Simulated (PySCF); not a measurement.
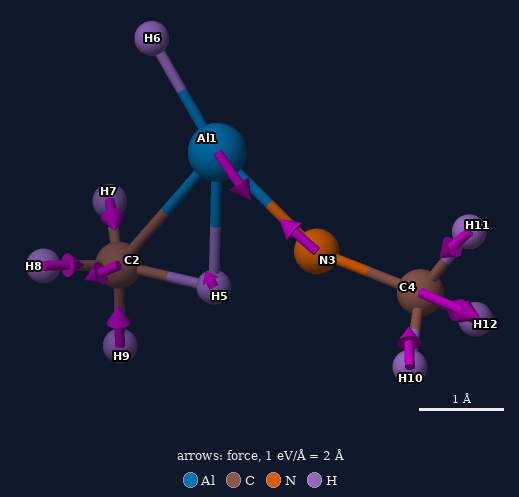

Starting geometry of C2H8AlN with the computed forces as purple arrows. The picture is a ball-and-stick view, seen at a tilt.

The reaction that was planned forms C2–H5 and breaks Al1–C2, N3–H5 (atoms numbered from 1 in input order).

Level of theory: PySCF, RKS PBE0-D4/def2-TZVP, partitioned rational-function steps on a Bofill-updated Hessian. 

### Is this structure relaxed? If not, where do the atoms go?

It isn't relaxed: the largest force vector, on C4, is 0.43 eV/Å. The final displacements have little in common with the starting forces (cosine between the two patterns 0.18). The atom that moves furthest after the best rigid fit is H9 (0.065 Å). By element the largest moves are H 0.065 Å, Al 0.015 Å, N 0.007 Å, C 0.006 Å. Near-neighbour distances that change, for instance: Al1–H5 1.765 → 1.750 Å, C4–H10 1.110 → 1.099 Å, Al1–N3 1.689 → 1.679 Å, Al1–C2 2.183 → 2.173 Å. Bond angles that change, for instance: Al1–C2–H7 91.6° → 93.8°, Al1–C2–H8 96.9° → 94.8°. The energy falls by 0.011 eV in 5 geometry steps.

Timing: the PySCF run behind this (12 atoms in its input) took 3.8 min (wall time) on 4 threads of Intel Xeon at 2.5 GHz. The host was shared with other jobs, which can slow a run.
